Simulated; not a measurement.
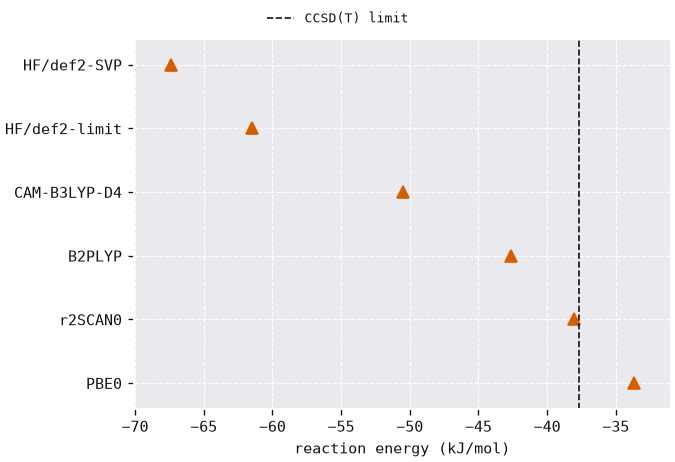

Electronic reaction energy of BH₃Se (B[SeH]) + SiH₃OF (O[SiH2]F) → BSiH₄OF (BO[SiH2]F) + H₂Se ([SeH2]) (SMILES in brackets) at several levels (functionals in def2-TZVPP unless a basis is named), isolated molecules at PBE0-D4 triple-zeta geometries, minima by their frequencies, no zero-point or thermal terms. The line is frozen-core CCSD(T) at the basis limit (MP2 extrapolated from triple and quadruple zeta, plus CCSD(T) less MP2 in a smaller set). B2PLYP holds a correlation term that converges slowly with the basis, so part of the distance to the limit is basis error. No dispersion term is added to B2PLYP, r2SCAN0 and PBE0. The distance of HF/def2-SVP to the limit includes basis error.

Question: Which level comes closest to the line (CCSD(T) limit), and which misses most?

Answer: Closest r2SCAN0 (−38.0 kJ/mol), against −37.7 kJ/mol; farthest HF/def2-SVP (−67.4 kJ/mol).

Question: What range do the values span, the line included?

Answer: From −67.4 kJ/mol (HF/def2-SVP) to −33.7 kJ/mol (PBE0).

Note: no scalar relativity up to krypton; outer-core shells are correlated without core-valence functions, which makes the correlated values less sure; one conformer of each flexible molecule.
